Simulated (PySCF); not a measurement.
# [F2V(mu-O)2VF2]2-: magnetic exchange

What do calculations give for the magnetic exchange of [F2V(mu-O)2VF2]2-?

Computed with PySCF 2.14.0 and routines of our own; the level stands in each step. Atoms count from 0.

## 1. The starting structure

8 atoms, charge -2, high-spin multiplicity 5; geometry from: idealised, bond lengths from ionic radii.

The system (edge-sharing dimer): [F2V(mu-O)2VF2]2-. The metals (V(III), V(III)) are 2.68 Å apart; the bridge angle is 96°; the spin sites are atom 0 (2 unpaired) and atom 1 (2 unpaired).

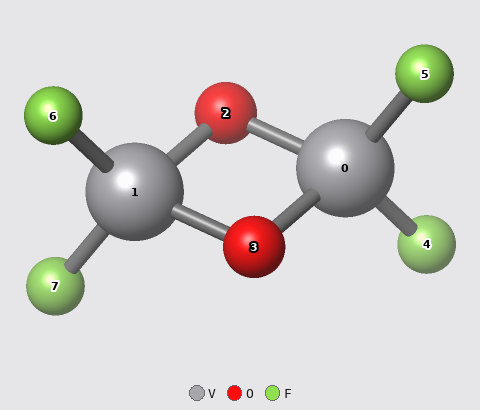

The starting geometry (vanadium grey, oxygen red, fluorine green); sticks join atoms by distance alone.

## 2. Magnetic exchange: PBE0/def2-SVP in water

Job settings and geometry (Å):

```
{"job": {"kind": "bs", "xc": "PBE0", "basis": "def2-SVP", "grid": 1, "solvent": "water"}, "charge": -2, "high_spin_multiplicity": 5, "spin_sites": [[[0], 2], [[1], 2]]}
V     -1.338100     0.000000    -0.000000
V      1.338100     0.000000    -0.000000
O      0.000000     1.200600    -0.000000
O      0.000000    -1.200600     0.000000
F     -2.357500     0.000000     1.519800
F     -2.357500    -0.000000    -1.519800
F      2.357500    -0.000000    -1.519800
F      2.357500     0.000000     1.519800
```

With the program's defaults for keys left out, this is: PBE0/def2-SVP high-spin and broken-symmetry single points, IEF-PCM water.

Run with:

```bash
> OMP_NUM_THREADS=1 python exch_run.py task.json out
```

The driver reads the jobs from task.json and runs them one after another.

Output:

```text
high-spin state, multiplicity 5
final grid: 46680 points
cycle   1  E = -2436.3695202469  dE = -3.364e-01  |g| = 1.140e+00  |ddm| = 2.731e+00
cycle   2  E = -2434.4688036841  dE =  1.901e+00  |g| = 2.546e+00  |ddm| = 2.299e+00
cycle   3  E = -2436.7086600387  dE = -2.240e+00  |g| = 4.853e-01  |ddm| = 1.925e+00
cycle   4  E = -2436.8192777847  dE = -1.106e-01  |g| = 1.104e-01  |ddm| = 6.610e-01
cycle   5  E = -2436.8235485891  dE = -4.271e-03  |g| = 6.331e-02  |ddm| = 1.347e-01
cycle   6  E = -2436.8254789525  dE = -1.930e-03  |g| = 1.061e-02  |ddm| = 6.682e-02
cycle   7  E = -2436.8257844583  dE = -3.055e-04  |g| = 5.757e-03  |ddm| = 4.978e-02
cycle   8  E = -2436.8258945923  dE = -1.101e-04  |g| = 2.877e-03  |ddm| = 2.966e-02
cycle   9  E = -2436.8259628061  dE = -6.821e-05  |g| = 1.518e-03  |ddm| = 3.181e-02
cycle  10  E = -2436.8259781096  dE = -1.530e-05  |g| = 1.063e-03  |ddm| = 1.746e-02
cycle  11  E = -2436.8259796286  dE = -1.519e-06  |g| = 2.711e-04  |ddm| = 4.780e-03
cycle  12  E = -2436.8259797954  dE = -1.668e-07  |g| = 8.585e-05  |ddm| = 1.983e-03
cycle  13  E = -2436.8259798029  dE = -7.498e-09  |g| = 3.740e-05  |ddm| = 2.325e-04
converged SCF energy = -2436.8259798029

broken-symmetry state, M_S = 0, start: spins of the second site flipped
final grid: 46680 points
cycle   1  E = -2436.8270887978  dE = -8.302e-03  |g| = 1.380e-02  |ddm| = 1.868e-01
cycle   2  E = -2436.8274731720  dE = -3.844e-04  |g| = 1.443e-02  |ddm| = 4.578e-02
cycle   3  E = -2436.8275491740  dE = -7.600e-05  |g| = 9.674e-03  |ddm| = 1.669e-02
cycle   4  E = -2436.8276138391  dE = -6.467e-05  |g| = 1.604e-03  |ddm| = 1.509e-02
cycle   5  E = -2436.8276175978  dE = -3.759e-06  |g| = 1.367e-03  |ddm| = 4.421e-03
cycle   6  E = -2436.8276198641  dE = -2.266e-06  |g| = 6.277e-04  |ddm| = 3.089e-03
cycle   7  E = -2436.8276209548  dE = -1.091e-06  |g| = 3.440e-04  |ddm| = 2.356e-03
cycle   8  E = -2436.8276221715  dE = -1.217e-06  |g| = 1.772e-04  |ddm| = 4.546e-03
cycle   9  E = -2436.8276224050  dE = -2.335e-07  |g| = 6.388e-05  |ddm| = 2.226e-03
cycle  10  E = -2436.8276224322  dE = -2.723e-08  |g| = 1.382e-05  |ddm| = 9.002e-04
cycle  11  E = -2436.8276224327  dE = -4.643e-10  |g| = 2.519e-06  |ddm| = 1.064e-04
converged SCF energy = -2436.8276224327

<S^2> high spin = 6.0133, broken symmetry = 1.9648
E(HS) - E(BS) = 360.52 cm-1
J_noodleman = -90.13 cm-1
J_unprojected = -60.09 cm-1
J_yamaguchi = -89.05 cm-1
```

Run time: 27 s. Hardware: 1 thread of Intel Xeon Platinum 8259CL at 2.50GHz, shared host; peak memory 0.53 GiB.

From this job:

```tsv
quantity	value
J (Yamaguchi)	-89 cm⁻¹
low less high spin, projected	-1.5 kcal/mol
```

Mulliken spin populations of the high-spin state:

```tsv
atom	value (e)
V0	1.95
V1	1.95
O2	0.04
O3	0.04
F4	0.00
F5	0.00
F6	0.00
F7	0.00
```

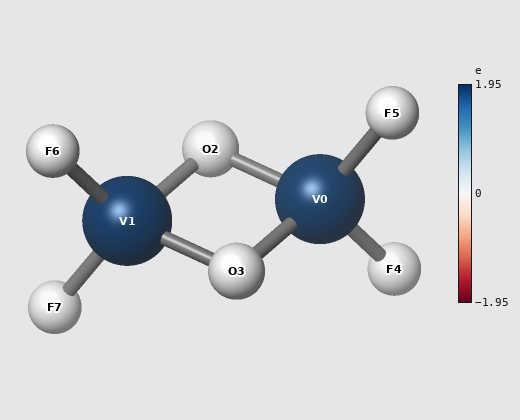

Mulliken spin populations of the high-spin state, as colours on the atoms.

The fields below are evaluated on a grid from the run's orbitals.

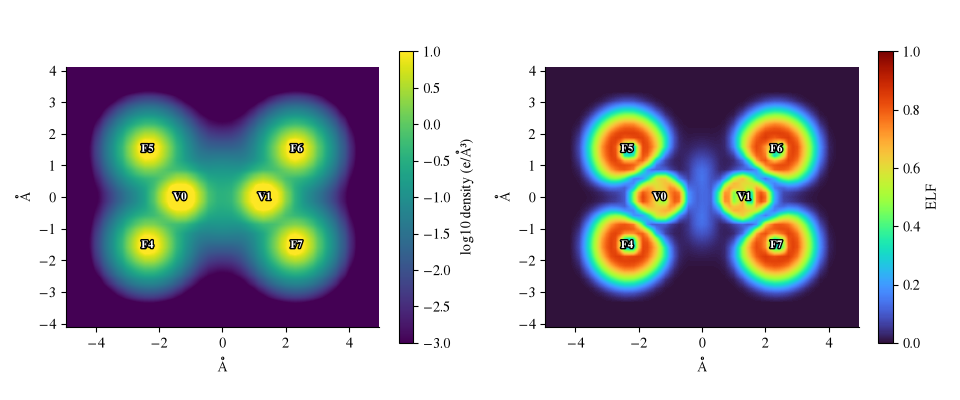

Density (left) and ELF (right) in a plane through or near 6 of the atoms.

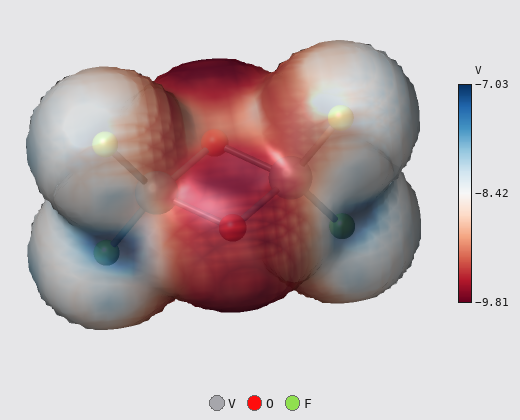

The potential that a unit positive charge feels on the 0.002 e/bohr³ surface, from -9.81 V near O3 to -7.03 V near V0.

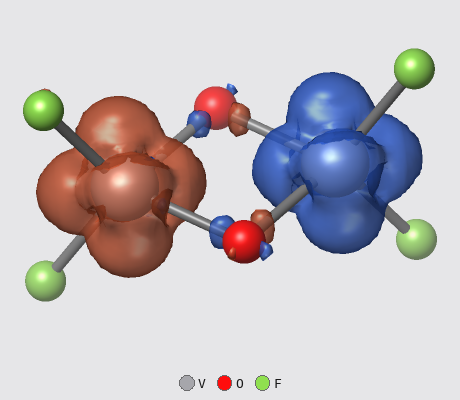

Spin density at ±0.1 e/Å³ (alpha excess blue, beta excess red).

## 3. Magnetic exchange: CASSCF and SC-NEVPT2/def2-SVP (4,4) in water

Job settings and geometry (Å):

```
{"job": {"kind": "cas", "xc": "PBE0", "basis": "def2-SVP", "grid": 1, "active": "magnetic", "zfs": false, "npt": 3, "solvent": "water"}, "charge": -2, "high_spin_multiplicity": 5, "spin_sites": [[[0], 2], [[1], 2]]}
V     -1.338100     0.000000    -0.000000
V      1.338100     0.000000    -0.000000
O      0.000000     1.200600    -0.000000
O      0.000000    -1.200600     0.000000
F     -2.357500     0.000000     1.519800
F     -2.357500    -0.000000    -1.519800
F      2.357500    -0.000000    -1.519800
F      2.357500     0.000000     1.519800
```

Method: CASSCF and SC-NEVPT2/def2-SVP spin states, IEF-PCM water.

Output:

```text
start orbitals: natural orbitals of the high-spin PBE0 determinant (converged)
active space: 4 electrons in 4 orbitals, 48 closed; orbitals optimised for multiplicities 5 3 1
macro   0  E = -2433.0546920002  dE =  0.000e+00  |g| = 1.072e+00
macro   1  E = -2433.1554704750  dE = -1.008e-01  |g| = 5.034e-01
macro   2  E = -2433.1749954529  dE = -1.952e-02  |g| = 2.764e-01
macro   3  E = -2433.1783309846  dE = -3.336e-03  |g| = 6.837e-02
macro   4  E = -2433.1788258142  dE = -4.948e-04  |g| = 2.853e-02
macro   5  E = -2433.1792131676  dE = -3.874e-04  |g| = 3.790e-02
macro   6  E = -2433.1796355202  dE = -4.224e-04  |g| = 3.891e-02
macro   7  E = -2433.1799064228  dE = -2.709e-04  |g| = 2.336e-02
macro   8  E = -2433.1799967285  dE = -9.031e-05  |g| = 7.518e-03
macro   9  E = -2433.1800091746  dE = -1.245e-05  |g| = 3.063e-03
macro  10  E = -2433.1800104300  dE = -1.255e-06  |g| = 1.032e-03
macro  11  E = -2433.1800105760  dE = -1.460e-07  |g| = 2.319e-04
macro  12  E = -2433.1800105904  dE = -1.437e-08  |g| = 9.154e-05
CASSCF converged, mean energy = -2433.1800105904
2S+1 = 5  root 0  E(CAS) = -2433.17934899  E(NEVPT2) = -2434.80838871  occupations 1.000 1.000 1.000 1.000
2S+1 = 3  root 0  E(CAS) = -2433.18019105  E(NEVPT2) = -2434.81032434  occupations 1.084 1.016 0.984 0.916
2S+1 = 1  root 0  E(CAS) = -2433.18049173  E(NEVPT2) = -2434.81113355  occupations 1.119 1.026 0.974 0.881
```

It took 11 s on 1 thread of Intel Xeon Platinum 8259CL at 2.50GHz, shared host; peak memory 0.56 GiB.

The solvent's field is frozen at that of the high-spin determinant; only differences between these total energies have meaning.

From this job:

```tsv
quantity	value
J (CASSCF)	-46 cm⁻¹
J (NEVPT2)	-106 cm⁻¹
low less high spin (NEVPT2)	-1.7 kcal/mol
diradical index y0	0.97
```

## 4. Magnetic exchange: TPSSh/def2-SVP in water

Job settings and geometry (Å):

```
{"job": {"kind": "bs", "xc": "TPSSh", "basis": "def2-SVP", "grid": 2, "solvent": "water"}, "charge": -2, "high_spin_multiplicity": 5, "spin_sites": [[[0], 2], [[1], 2]]}
V     -1.338100     0.000000    -0.000000
V      1.338100     0.000000    -0.000000
O      0.000000     1.200600    -0.000000
O      0.000000    -1.200600     0.000000
F     -2.357500     0.000000     1.519800
F     -2.357500    -0.000000    -1.519800
F      2.357500    -0.000000    -1.519800
F      2.357500     0.000000     1.519800
```

Level: TPSSh/def2-SVP high-spin and broken-symmetry single points, IEF-PCM water.

Output:

```text
high-spin state, multiplicity 5
final grid: 95416 points
cycle   1  E = -2437.8090269996  dE = -5.408e-04  |g| = 7.092e-02  |ddm| = 1.436e-01
cycle   2  E = -2437.7957019539  dE =  1.333e-02  |g| = 1.895e-01  |ddm| = 2.075e-01
cycle   3  E = -2437.8112433853  dE = -1.554e-02  |g| = 1.826e-02  |ddm| = 1.453e-01
cycle   4  E = -2437.8113694969  dE = -1.261e-04  |g| = 5.268e-03  |ddm| = 1.591e-02
cycle   5  E = -2437.8113783459  dE = -8.849e-06  |g| = 1.639e-03  |ddm| = 4.651e-03
cycle   6  E = -2437.8113799299  dE = -1.584e-06  |g| = 2.473e-04  |ddm| = 3.143e-03
cycle   7  E = -2437.8113799707  dE = -4.079e-08  |g| = 1.082e-04  |ddm| = 5.380e-04
cycle   8  E = -2437.8113799803  dE = -9.569e-09  |g| = 2.664e-05  |ddm| = 2.673e-04
converged SCF energy = -2437.8113799803

broken-symmetry state, M_S = 0, start: spins of the second site flipped
final grid: 95416 points
cycle   1  E = -2437.8132823321  dE = -9.309e-03  |g| = 1.358e-02  |ddm| = 2.516e-01
cycle   2  E = -2437.8132238990  dE =  5.843e-05  |g| = 2.936e-02  |ddm| = 4.798e-02
cycle   3  E = -2437.8135690371  dE = -3.451e-04  |g| = 5.593e-03  |ddm| = 2.344e-02
cycle   4  E = -2437.8135949930  dE = -2.596e-05  |g| = 2.942e-03  |ddm| = 1.344e-02
cycle   5  E = -2437.8136001318  dE = -5.139e-06  |g| = 1.270e-03  |ddm| = 4.593e-03
cycle   6  E = -2437.8136017871  dE = -1.655e-06  |g| = 5.103e-04  |ddm| = 3.428e-03
cycle   7  E = -2437.8136024540  dE = -6.669e-07  |g| = 1.994e-04  |ddm| = 3.010e-03
cycle   8  E = -2437.8136025840  dE = -1.300e-07  |g| = 1.035e-04  |ddm| = 1.486e-03
cycle   9  E = -2437.8136026031  dE = -1.912e-08  |g| = 1.438e-05  |ddm| = 7.296e-04
cycle  10  E = -2437.8136026033  dE = -2.506e-10  |g| = 4.629e-06  |ddm| = 3.806e-05
converged SCF energy = -2437.8136026033

<S^2> high spin = 6.0104, broken symmetry = 1.9283
E(HS) - E(BS) = 487.81 cm-1
J_noodleman = -121.95 cm-1
J_unprojected = -81.30 cm-1
J_yamaguchi = -119.50 cm-1
```

Run time: 50 s. Hardware: 1 thread of Intel Xeon Platinum 8259CL at 2.50GHz, shared host; peak memory 0.63 GiB.

Key values:

```tsv
quantity	value
J (Yamaguchi)	-119 cm⁻¹
low less high spin, projected	-2.1 kcal/mol
```

(Part 1 of 2 ends here.)
